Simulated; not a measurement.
Co: single-point calculation

Co (2 atoms in the cell), computed with DFT, PBEsol, plane waves, PAW, spin-polarised.

Figures and captions count atoms from 1; the log counts them from 0 in places.

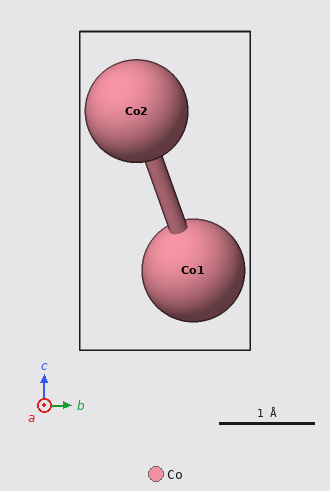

*The input geometry (ball-and-stick view of the cell of the calculation, along the a axis; atoms are numbered from 1 in the order of the input). An atom can appear more than once, as a periodic image.*

Near neighbours in the periodic cell (some may lie outside the picture): Co has 12 Co at 2.06 to 2.07 Å.

Results in brief

```json
{"quantity": "outcome", "value": "converged"}
{"quantity": "space group (tolerance 0.01 Å)", "value": "P6₃/mmc (194)"}
{"quantity": "electrons treated", "value": "34"}
{"quantity": "free energy", "value": "−10179.8183 eV"}
{"quantity": "Fermi energy", "value": "35.536 eV"}
{"quantity": "net moment of the cell", "value": "0.00 μB"}
{"quantity": "integrated absolute moment", "value": "0.00 μB"}
{"quantity": "pressure", "value": "390.51 GPa"}
{"quantity": "largest force (length of the vector)", "value": "under 0.001 eV/Å"}
{"quantity": "hardware", "value": "1 thread of Arm Neoverse V1, 112 GiB of memory available, shared host"}
{"quantity": "wall time", "value": "20 s"}
{"quantity": "peak memory", "value": "0.42 GiB"}
```

Notes

Settings chosen away from the usual ones: basis.xc_grid = 1. Warnings of the run: some starting moments were not kept. The cell is under a pressure of 391 GPa at this level, so it is not at its equilibrium volume.

Input file
```yaml
crystal:
  lattice:
    - [2.0704071404, 0.0, 0.0]
    - [-1.0352035702, 1.7930251798, 0.0]
    - [0.0, 0.0, 3.3540514019]
  atoms:
    - { symbol: Co, position: [0.3333333333, 0.6666666667, 0.25], spin: 1.7 }
    - { symbol: Co, position: [0.6666666667, 0.3333333333, 0.75], spin: 1.7 }
magnetization:
  spin_polarized: true
kpoints:
  mp_grid: { grid: [20, 20, 11] }
scf:
  occupations: { method: fermi_dirac, width: 0.05 }
hamiltonian:
  xc: pbesol
  pseudopotentials: { kind: paw }
output:
  forces: true
  stress: true
  eigenvalues: true
  populations: true
  write_density: true
  write_potential: true
  elf: true
  volumetric_format: npy
basis:
  xc_grid: 1
```

Launch command:
```bash
dft run input.yaml --threads 1 --pin off --max-ram 3072MiB --backend cpu --events-out ev --progress --plain --runs-dir out
```

Log
```
Engine: dft, aarch64-unknown-linux-gnu
Pseudopotentials: kind: paw
Pseudopotential: Co, paw, valence charge 17, recommended cutoff 420 eV (normal), Co.paw
Functional definition: PBEsol
  exchange = pbesol_x
  correlation = pbesol_c
Crystal: 2 atoms, lattice volume = 12.451 Å³
Basis set: ecut = 420 eV, 245 PW (Γ)
Bands: 23, of which v1, the nominal top of the filled ones, is band 17 counted from 1 (16 counted from 0)
Symmetry: 24 space group operations
Space group: P63/mmc (ITA 194), of the structure as read, at distance tolerance 2.3e-5 Å
Magnetic group: BNS 194.263 (UNI 1493), of the structure as read, at distance tolerance 2.3e-5 Å
k-points: 264 of 4400
Non-local potential: Co, projectors of the file, l = 0: 3, l = 1: 2, l = 2: 3, l = 3: 1
PAW form: soft (Blöchl's): semilocal exchange-correlation on the pseudo side does not see the compensation charge
PAW frozen core: Co, regenerated for the run's functional, and the local potential with it (the file was generated under x = pbe(κ = 0.804, μ = 0.2195149727645171), c = pbe(β = 0.06672455060314922))
PAW one-centre angular grid: Co, 590 points (default); XC on 64 Gauss nodes
Initial density: superposition of atomic densities (chi_scale 0.1, normalization cell)
Starting moments: Σ|m| = 3.4 μB on 2 of 2 sites
Initial wavefunctions: pseudopotential atomic-orbital guess
Functional: x = pbesol(κ = 0.804, μ = 0.12345679012345678), c = pbesol(β = 0.046)
SCF iter   1: F=—  HF=-10170.565785 eV  |F-HF|=—  |Δ(HF+E_count)|=         —  Δρ=3.59e-1 (↑3.59e-1 ↓1.56e-1)  dr2=4.11e0  dr2_m=6.96e0  M=0.603 μB ∫|m|=0.619 μB  β_m=0.30  ethr=3.10e-3  ⟨swp⟩=5.1  Hψ=46053  notcnv=0
Mixer restart at iter 1: flushing history
preconditioner: auto → none  [metal: Δε(μ)=0.004 eV  Ē_g=14.751 eV  σ=0.050 eV  W_gap=0.02  n_scr=2 (ndim 8)  ℏωp=44.6 eV  f_vac=0.000  D(μ)=2.33/eV (n_scr^D=36)  sad-step TF]
SCF iter   2: F=—  HF=-10172.366070 eV  |F-HF|=—  |Δ(HF+E_count)|=    1.80e0  Δρ=2.00e-1 (↑2.00e-1 ↓1.58e-1)  dr2=3.66e-1  dr2_m=3.56e0  M=0.573 μB ∫|m|=0.585 μB  β_m=0.54  ethr=3.10e-3  ⟨swp⟩=3.2  Hψ=27362  notcnv=0  defer=210
SCF iter   3: F=—  HF=-10179.239755 eV  |F-HF|=—  |Δ(HF+E_count)|=    6.87e0  Δρ=1.22e-1 (↑1.22e-1 ↓3.46e-2)  dr2=6.41e-1  dr2_m=6.13e-1  M=0.270 μB ∫|m|=0.284 μB  β_m=0.53  ethr=1.08e-3  ⟨swp⟩=3.0  Hψ=26524  notcnv=0  defer=210
SCF iter   4: F=—  HF=-10179.822555 eV  |F-HF|=—  |Δ(HF+E_count)|=   5.83e-1  Δρ=2.77e-2 (↑4.37e-3 ↓2.77e-2)  dr2=4.95e-2  dr2_m=2.15e-2  M=0.089 μB ∫|m|=0.105 μB  β_m=0.76  ethr=1.08e-3  ⟨swp⟩=3.3  Hψ=27539  notcnv=0  defer=230
SCF iter   5: F=—  HF=-10179.763467 eV  |F-HF|=—  |Δ(HF+E_count)|=   5.91e-2  Δρ=1.78e-2 (↑5.07e-3 ↓1.78e-2)  dr2=1.42e-2  dr2_m=1.24e-2  M=-0.052 μB ∫|m|=0.052 μB  β_m=0.68  ethr=1.45e-4  ⟨swp⟩=2.4  Hψ=25117  notcnv=0  defer=235
SCF iter   6: F=—  HF=-10179.810847 eV  |F-HF|=—  |Δ(HF+E_count)|=   4.74e-2  Δρ=5.18e-3 (↑1.80e-3 ↓5.18e-3)  dr2=2.32e-3  dr2_m=5.89e-4  M=-0.018 μB ∫|m|=0.018 μB  β_m=0.84  ethr=4.18e-5  ⟨swp⟩=2.5  Hψ=21407  notcnv=0  defer=236
SCF iter   7: F=—  HF=-10179.818043 eV  |F-HF|=—  |Δ(HF+E_count)|=   7.20e-3  Δρ=1.61e-3 (↑4.27e-4 ↓1.61e-3)  dr2=1.97e-4  dr2_m=6.75e-5  M=-0.006 μB ∫|m|=0.006 μB  β_m=0.87  ethr=6.84e-6  ⟨swp⟩=2.0  Hψ=19475  notcnv=0  defer=236
SCF iter   8: F=—  HF=-10179.818250 eV  |F-HF|=—  |Δ(HF+E_count)|=   2.07e-4  Δρ=2.43e-4 (↑2.43e-4 ↓1.74e-4)  dr2=2.66e-7  dr2_m=4.92e-6  M=-0.001 μB ∫|m|=0.001 μB  β_m=0.94  ethr=5.80e-7  ⟨swp⟩=2.1  Hψ=20040  notcnv=0  defer=236
SCF iter   9: F=—  HF=-10179.818251 eV  |F-HF|=—  |Δ(HF+E_count)|=   2.15e-7  Δρ=4.85e-5 (↑4.85e-5 ↓2.87e-5)  dr2=2.81e-8  dr2_m=1.66e-7  M=-0.000 μB ∫|m|=0.000 μB  β_m=0.97  ethr=7.82e-10  ⟨swp⟩=2.5  Hψ=22091  notcnv=0  defer=236
SCF iter  10: F=—  HF=-10179.818251 eV  |F-HF|=—  |Δ(HF+E_count)|=   9.87e-9  Δρ=1.06e-5 (↑3.01e-6 ↓1.06e-5)  dr2=5.30e-9  dr2_m=4.38e-9  M=-0.000 μB ∫|m|=0.000 μB  β_m=0.97  ethr=8.26e-11  ⟨swp⟩=1.7  Hψ=17489  notcnv=0  defer=236
SCF iter  11: F=—  HF=-10179.818251 eV  |F-HF|=—  |Δ(HF+E_count)|=   3.35e-9  Δρ=3.55e-7 (↑3.55e-7 ↓2.90e-7)  dr2=1.31e-11  dr2_m=1.00e-12  M=0.000 μB ∫|m|=0.000 μB  β_m=0.90  ethr=1.56e-11  ⟨swp⟩=2.4  Hψ=20561  notcnv=0  defer=236
SCF iter  12: F=-10179.818251 eV  HF=-10179.818251 eV  |F-HF|=1.82e-12  |Δ(HF+E_count)|=  6.73e-11  Δρ=1.09e-7 (↑1.09e-7 ↓4.47e-8)  dr2=1.03e-12  dr2_m=1.94e-13  M=0.000 μB ∫|m|=0.000 μB  ethr=1.00e-12  ⟨swp⟩=7.7  Hψ=67022  notcnv=0
SCF 1 converged in 12 iterations: F = -10179.818251 eV  dr2 = 1.03e-12
  greatest PAW one-centre occupation: 1.002 electrons in one spin orbital (limit 2), on the Co atom at site 1 (counted from 0), in its partial waves of l = 1
```

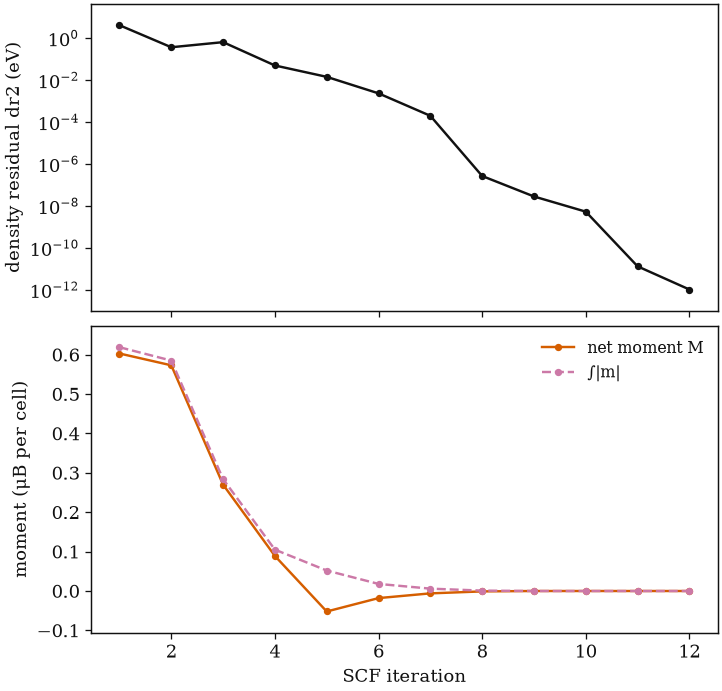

*Convergence of the self-consistent field: density residual dr2 and magnetic moment against the SCF iteration.*

The residual falls almost steadily, with no more than small rises. The net moment goes from 0.6 to 0.0 μB per cell, and ∫|m| falls to zero.

```
WARN: the starting moments were not kept: the SCF closed with an absolute magnetisation of 1.1e-6 μB, where they sum to 3.4 μB in size (2 sites). That is at most 0.1 of that sum. Measured as dr2_m measures the in/out step, that magnetisation stands 1.9e-12 eV from none, at or under the dr2_threshold of 1.0e-7 eV: it is no larger than a step whose dr2_m would equal this threshold. The system may hold no moment; this SCF shows only that its start led to no more than that. To try another start: raise the starting moments (crystal.atoms[].spin, magnetization.per_species, magnetization.initial_magnetization, or on a non-collinear deck that types none of these the spinor_matrix: blocks that start its atoms; where the total moment is fixed, keep their sum and leave initial_magnetization as it is; typed ones take the place of any that the run laid by itself, positive ones on a crystal's lanthanoids without a Hubbard term where scf.initial_density.shell_occupations: [] is typed) or, if the notice of its spin-set hold's release reads "site moments contracting" or "site moments show no strong build", lengthen the hold (scf.mixing.spin_hold: { on: { confirm: 4 } }). Each may lead to a state that holds a moment. A second SCF, from the converged charge density, with the starting moments and any scf.initial_density.shell_occupations laid on it anew, would have followed, and was not run: the deck does not ask for one (magnetization.retry_lost_moments is false, the default). To let it run, set magnetization.retry_lost_moments: true and run the deck again, where that key's refused combinations let it; where memory then withholds it, that run's warning says so.
SCF converged after 12 iterations
Magnetization: 0.0000 μB (17.0000 up, 17.0000 down)
Absolute magnetization: 0.0000 μB (∫|ρ↑−ρ↓|, with the PAW one-centre terms)
Spin contamination: 0.0000 ħ² per cell (⟨S²⟩ above its minimum at these occupations)
Per-site moments (μB) at R_I (Å): [(5.541330335670532e-7, 0.8495173973289777), (5.541330334784901e-7, 0.8495173973289777)]
Free energy (F): -10179.818251 eV
Harris-Foulkes:  -10179.818251 eV  (|F-HF|=1.82e-12)
Internal energy: -10179.797116 eV  (E = F + TS)
E sigma→0 (E₀):  -10179.807683 eV
Entropy (-TS):   -0.021134 eV (-10.567 meV/atom)
Fermi energy:    35.535595 eV
--- Per-component energies (eV) ---
  E_band       = 22.803659
  E_kinetic    = 958.774414
  E_local      = -4023.149604  (includes V_loc(G=0)·N_el)
  E_nonlocal   = 938.383822
  E_hartree    = 1798.884879
  E_xc         = -330.272082
  E_vxc        = -428.785036  (∫ρ·V_xc dr)
  E_paw        = -2989.394352  (= ΣΔE_a)
  E_vpaw       = -1020.189900  (= ΣTr[D̂ρ^β])
  E_aug_tail   = 0.000120  (compensation charges beyond the density's cutoff)
  E_ewald      = -6533.401151
  E_core_change = 0.376838  (= ΣΔE_core)
  E_smearing   = -0.021134  (= −TS)
  E_closure    = 0.000000  (closes the sum)
  Σ components = -10179.818251   (vs F -10179.818251, Δ=0.00e0)
--- Forces (eV/Å), atoms counted from 1 ---
  atom   1  Co     0.00000000     0.00000000    -0.00000000
  atom   2  Co     0.00000000    -0.00000000     0.00000000
  max |Σ_I F_I| component: 4.63e-18 eV/Å
--- Stress (GPa, compression-positive) ---
      390.502476       0.000000      -0.000000
        0.000000     390.502476      -0.000000
       -0.000000      -0.000000     390.529508
  P = ⅓ Tr σ = 390.5115 GPa (3905.115 kbar)
--- Band table (eV; the first three rows and the last of 528) ---
  k-point 0 ↑: bands = ["-61.1057", "-60.4933", "-25.3797", "-23.5157", "-23.5157", "-23.2534", "-23.2482", "-23.2482", "22.6860", "26.3519", "31.3592", "31.4091", "31.4091", "32.2224", "32.2224", "33.0929", "33.0929", "35.2164", "35.6998", "35.6998", "48.4536", "60.9025", "65.4919"]
  k-point 1 ↑: bands = ["-61.0935", "-60.5059", "-25.3386", "-23.5103", "-23.5103", "-23.2988", "-23.2537", "-23.2537", "22.8195", "26.3801", "31.3039", "31.3564", "31.3564", "32.1635", "32.1635", "33.2200", "33.2200", "34.8406", "35.6977", "35.6977", "48.9580", "60.7346", "65.4891"]
  k-point 2 ↑: bands = ["-61.0577", "-60.5423", "-25.2182", "-23.4945", "-23.4945", "-23.4305", "-23.2695", "-23.2695", "23.2095", "26.4479", "31.1501", "31.2502", "31.2502", "32.0043", "32.0043", "33.5430", "33.5430", "33.8888", "35.6760", "35.6760", "50.3034", "60.3360", "64.7859"]
  k-point 263 ↓: bands = ["-60.3817", "-60.3770", "-24.9155", "-24.9039", "-24.4826", "-24.3907", "-23.6120", "-23.5986", "28.2423", "28.4545", "28.9324", "29.0169", "30.8099", "30.8450", "32.9618", "33.2416", "35.7887", "35.8603", "45.1644", "45.2555", "47.6397", "48.4867", "52.6327"]
--- Löwdin populations: 2 sites ---
  site symbol       q [e]    m [muB]
     0     Co     16.8316     0.0000
     1     Co     16.8316     0.0000
  spilling = 0.009907 (of n_electrons = 34.000000)
```

File populations.tsv
```
# site	symbol	l	j	q_up	q_dn
# orbitals = lowdin
# n_electrons = 34.000000
# spilling = 0.009907
0	Co	0_3S	-	0.979219	0.979219
0	Co	0_4S	-	0.422572	0.422572
0	Co	1_3P	-	2.996467	2.996467
0	Co	2_3D	-	4.017537	4.017536
1	Co	0_3S	-	0.979219	0.979219
1	Co	0_4S	-	0.422572	0.422572
1	Co	1_3P	-	2.996467	2.996467
1	Co	2_3D	-	4.017537	4.017536
```

File rho_z.tsv
```
# z_ang	rho[e/angstrom^3]	rho_spin[e/angstrom^3]
# format = dft-planar-average/11
# lattice	2.070407140	0.000000000	0.000000000
# lattice	-1.035203570	1.793025180	0.000000000
# lattice	0.000000000	0.000000000	3.354051402
# sites	2
# site	27	0.000000000	1.195350120	0.838512850
# site	27	1.035203570	0.597675060	2.515538551
0.000000	7.330853e-1	5.185927e-9
0.139752	8.363253e-1	1.137378e-8
0.279504	1.205607e0	3.061734e-8
0.419256	2.041258e0	7.256787e-8
0.559009	3.532881e0	1.541004e-7
0.698761	5.314386e0	2.594157e-7
0.838513	6.173878e0	3.120933e-7
0.978265	5.314386e0	2.594157e-7
1.118017	3.532881e0	1.541004e-7
1.257769	2.041258e0	7.256787e-8
1.397521	1.205607e0	3.061734e-8
1.537274	8.363253e-1	1.137378e-8
1.677026	7.330853e-1	5.185927e-9
1.816778	8.363253e-1	1.137378e-8
1.956530	1.205607e0	3.061734e-8
2.096282	2.041258e0	7.256787e-8
2.236034	3.532881e0	1.541004e-7
2.375786	5.314386e0	2.594157e-7
2.515539	6.173878e0	3.120933e-7
2.655291	5.314386e0	2.594157e-7
2.795043	3.532881e0	1.541004e-7
2.934795	2.041258e0	7.256787e-8
3.074547	1.205607e0	3.061734e-8
3.214299	8.363253e-1	1.137378e-8
```

File v_z.tsv
```
# z_ang	v_es[eV]	v_tot_up[eV]	v_tot_dn[eV]
# format = dft-planar-average/11
# xc	pbesol
# density_cutoff_ev	1680
# datasets	Co=:simpson_from_first_knot:soft:shift=-648408
# lattice	2.070407140	0.000000000	0.000000000
# lattice	-1.035203570	1.793025180	0.000000000
# lattice	0.000000000	0.000000000	3.354051402
# sites	2
# site	27	0.000000000	1.195350120	0.838512850
# site	27	1.035203570	0.597675060	2.515538551
0.000000	2.518210e1	1.088962e1	1.088962e1
0.139752	2.319604e1	8.609523e0	8.609523e0
0.279504	1.838342e1	2.938834e0	2.938834e0
0.419256	1.284525e1	-3.887464e0	-3.887464e0
0.559009	8.045281e0	-1.008847e1	-1.008847e1
0.698761	4.841925e0	-1.437710e1	-1.437710e1
0.838513	3.721106e0	-1.590626e1	-1.590626e1
0.978265	4.841925e0	-1.437710e1	-1.437710e1
1.118017	8.045281e0	-1.008847e1	-1.008847e1
1.257769	1.284525e1	-3.887464e0	-3.887464e0
1.397521	1.838342e1	2.938834e0	2.938834e0
1.537274	2.319604e1	8.609523e0	8.609523e0
1.677026	2.518210e1	1.088962e1	1.088962e1
1.816778	2.319604e1	8.609523e0	8.609523e0
1.956530	1.838342e1	2.938834e0	2.938834e0
2.096282	1.284525e1	-3.887464e0	-3.887464e0
2.236034	8.045281e0	-1.008847e1	-1.008847e1
2.375786	4.841925e0	-1.437710e1	-1.437710e1
2.515539	3.721106e0	-1.590626e1	-1.590626e1
2.655291	4.841925e0	-1.437710e1	-1.437710e1
2.795043	8.045281e0	-1.008847e1	-1.008847e1
2.934795	1.284525e1	-3.887464e0	-3.887464e0
3.074547	1.838342e1	2.938834e0	2.938834e0
3.214299	2.319604e1	8.609523e0	8.609523e0
```

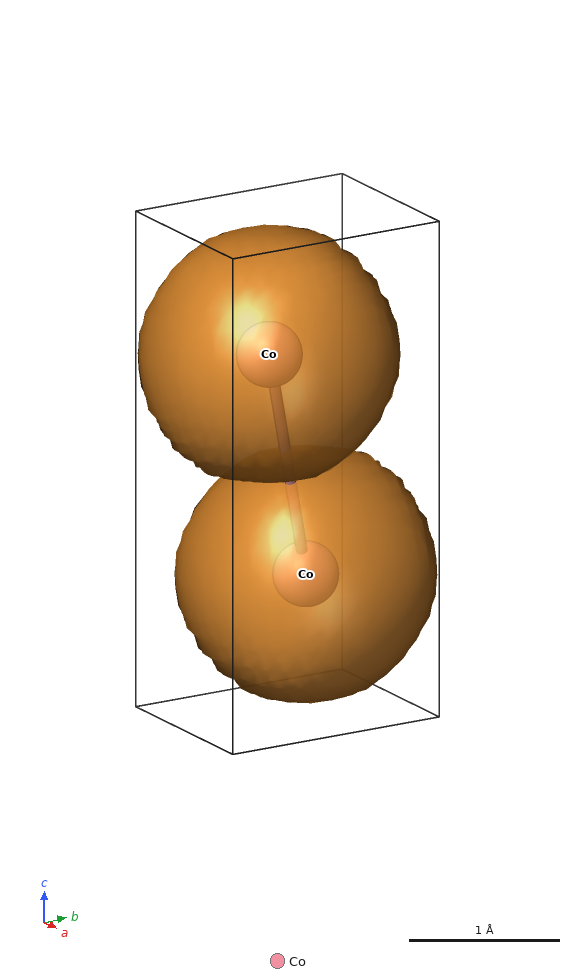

*Isosurface of the valence charge density (pseudo) at 1 e/Å³ (orange), seen slightly off an axis. Sticks mark near contacts. The outline is the cell set on symmetry axes.*

At this value the density breaks into separate islands; it holds about 85 % of the electrons treated as valence (semicore included). It is pinched off along the Co–Co (2.06 Å) contacts. On the grid the lowest density along these lines, outside the cores, is 0.8 e/Å³ (Co–Co, 2.06 Å). Core electrons are frozen (PAW), so the fields are smoothed inside the atomic spheres.

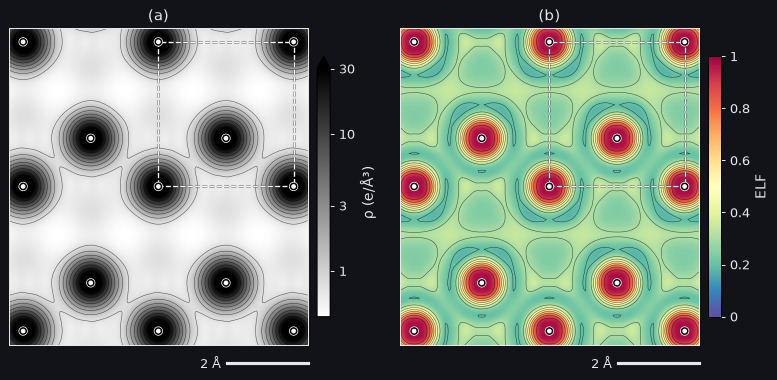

*(a) valence pseudo-density; (b) electron localisation function on the (110) plane of the conventional cell. Circles mark the nuclei in the plane (Co).*

Co–Co (2.06 Å): the density is about 0.8 e/Å³ at the midpoint; the ELF is about 0.25 at the midpoint; no localised pair between them. Away from the nuclei the density in this plane falls to 0.47 e/Å³ at its lowest. The strong features right at Co lie inside the PAW spheres (semicore, d or f shells) and say nothing about bonding.
